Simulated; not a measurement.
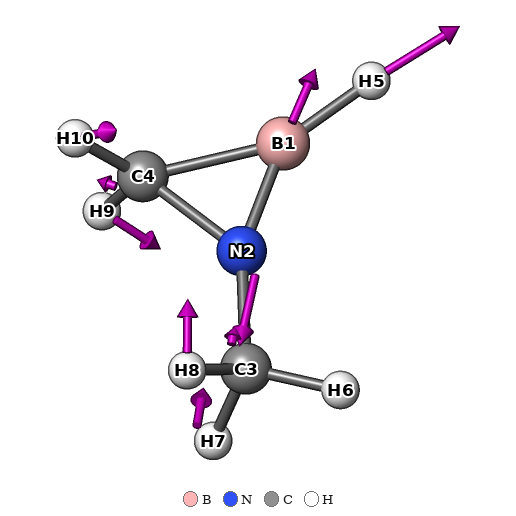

The arrows show one normal mode. Harmonic vibrations computed with RKS PBE0-D4/def2-TZVP at a stationary point of the same level.

Question: Estimate its harmonic wavenumber.

Answer: 1672 cm⁻¹; it is mode 18 of 24 counted from the lowest.

Run time: a run of the PBE0-D4/def2-TZVP vibrational analysis behind this (10 atoms in its input) took 54 s of wall time on 4 threads of Arm Neoverse V2. The host was shared with other jobs. The program was a development build.
